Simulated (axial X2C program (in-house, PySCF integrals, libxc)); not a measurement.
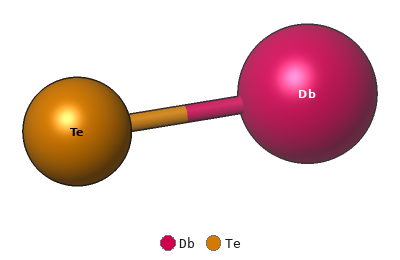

Fig. 1: The molecule at the reference distance of 2.533 Å.

**Relativistic diatomic calculation for DbTe**

DbTe, single determinant with Ω = 3/2. Computed at this level: PBE0, two-component X2C with atomic mean-field Coulomb and Gaunt terms, Db dyall-cv3z, Te dyall-cv3z (cores contracted) (axial X2C program (in-house, PySCF integrals, libxc)).

### Input
```
{"zs": [105, 52], "q": 0, "bas": ["dyall-cv3z", "dyall-cv3z"], "levels": ["PBE0", "HF", "TPSS", "BP86", "r2SCAN"], "cc": true, "r0": 2.64, "thr": -1.0, "nmax": 140}
```

The line is the task of a batch: nuclear charges, charge, bases, the levels to run, a first guess of the distance and further settings. This report covers PBE0 with spin-orbit coupling. The log is that of the reference distance 2.533 Å, started from orbitals converged before.

Launched within a batch (the task file carries these settings):
```bash
python <driver script> task.json out
```

### The program's output
```
two-component X2C + atomic mean field  PBE0
basis functions 346  fitting functions 1584  grid points 5801
iter        total energy     max residual
   1     -46433.902610319     9.89e-06
   2     -46433.902610335     1.87e-05
   3     -46433.902610353     5.08e-06
   4     -46433.902610365     4.13e-06
   5     -46433.902610381     2.87e-06
   6     -46433.902610384     8.86e-07
   7     -46433.902610384     5.76e-07
converged
one-electron -65052.74457317  Coulomb 18339.45616804  exact exchange -198.29196050  xc functional -609.70675159  nuclear repulsion 1140.66623436  atomic mean-field constant -53.28172753
```

### The points of the curve

| R (Å) | E (hartree) | dipole (D; origin at the first atom, positive when the second is positive) | highest filled (eV) | lowest empty (eV) |
| --- | --- | --- | --- | --- |
| 2.204 | −46433.845282 | −2.70 | −5.14 | −2.52 |
| 2.305 | −46433.879171 | −2.93 | −5.30 | −2.68 |
| 2.381 | −46433.893444 | −3.13 | −5.42 | −2.80 |
| 2.457 | −46433.900680 | −3.35 | −5.53 | −2.92 |
| 2.533 | −46433.902610 | −3.58 | −5.64 | −3.04 |
| 2.622 | −46433.899966 | −3.85 | −5.75 | −3.17 |
| 2.710 | −46433.893633 | −4.11 | −5.82 | −3.29 |
| 2.824 | −46433.882103 | −4.40 | −5.86 | −3.43 |
| 2.964 | −46433.865529 | −4.62 | −5.69 | −3.59 |
| 3.166 | −46433.841402 | −4.61 | −5.47 | −3.75 |
| 3.445 | −46433.814946 | −4.64 | −5.27 | −3.73 |
| 3.800 | −46433.791417 | −4.25 | −5.03 | −3.65 |

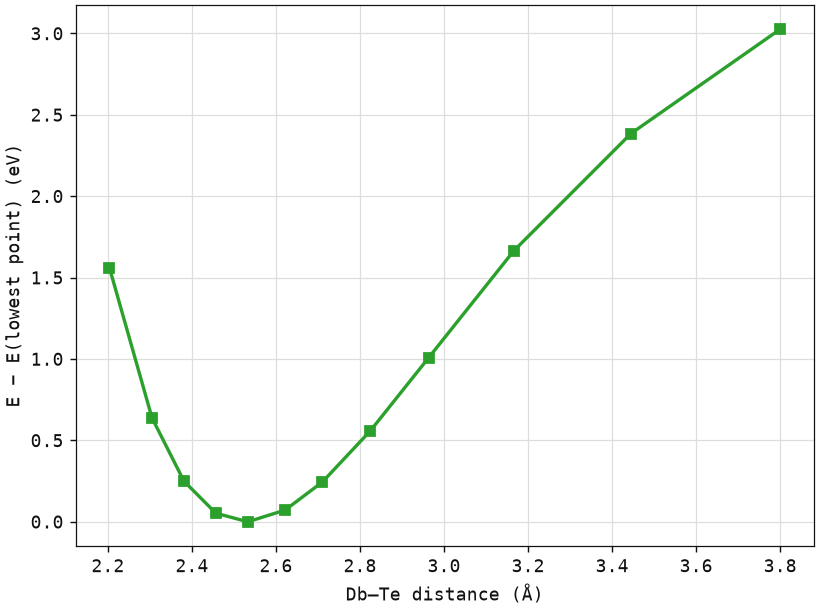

Fig. 2: Energy at 12 bond lengths, for one set of occupations held fixed; the line joins the points. A polynomial of degree 6 through 9 points gives rₑ = 2.528 Å, ωₑ = 241.7 cm⁻¹, ωₑxₑ = 0.35 cm⁻¹ and Bₑ = 0.03014 cm⁻¹. The minimum lies 3.68 eV below Db + Te, each computed as one determinant at the same level.

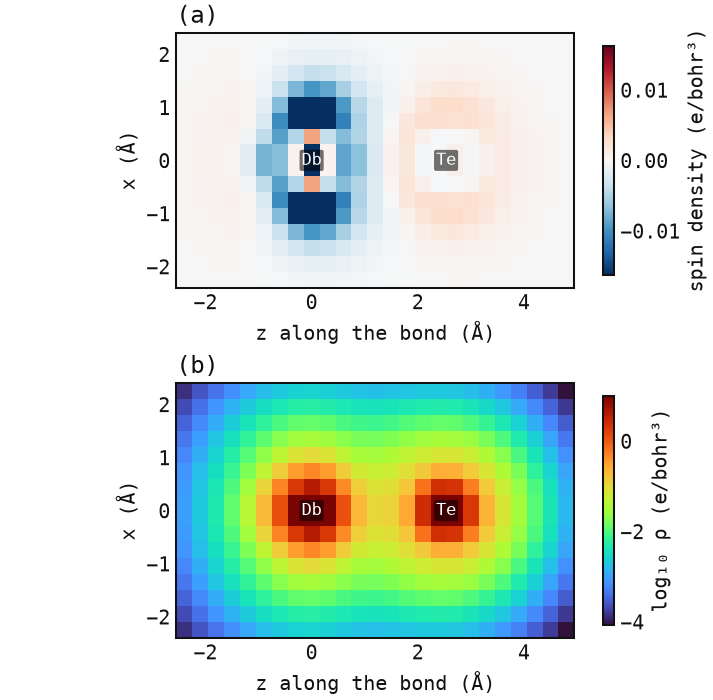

Fig. 3: (a) spin density; (b) electron density on a logarithmic scale, in a plane that holds the axis, at 2.53 Å, on points 0.3 Å apart (one half computed, the other mirrored); the structure near the nuclei is finer than these points.

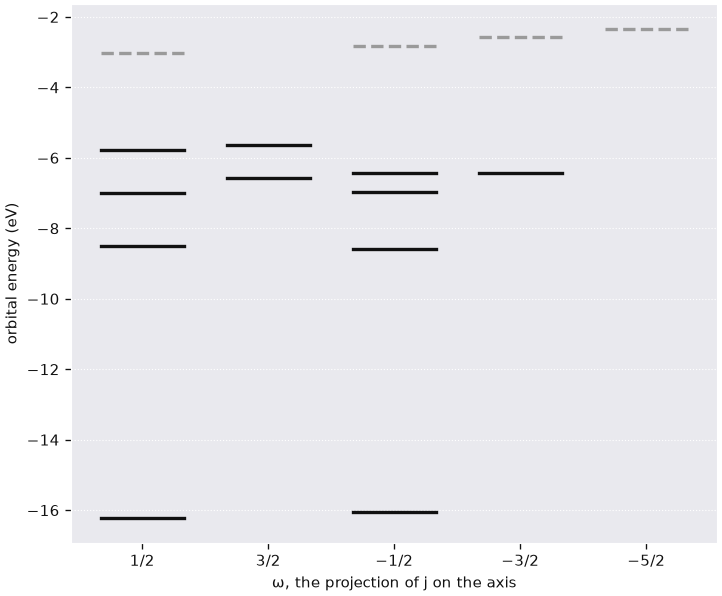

Fig. 4: Orbital energies near the frontier at 2.53 Å, filled (solid) and empty (dashed). The highest filled spinor (3/2; 85 % Db d, 11 % Te p) lies at −5.64 eV, the lowest empty one (1/2; 48 % Db d, 36 % Db p) at −3.04 eV.

### Results in brief

- outcome: converged
- bond length rₑ: 2.528 Å
- ωₑ: 241.7 cm⁻¹
- energy at the minimum: −46433.90262 hartree
- depth below the fragments: 3.68 eV
- hardware: 2 threads of Intel Xeon (Sapphire Rapids), 64 GiB of memory available, shared host
- wall time: 46 s (CPU time 93 s)
- peak memory: 1.9 GiB
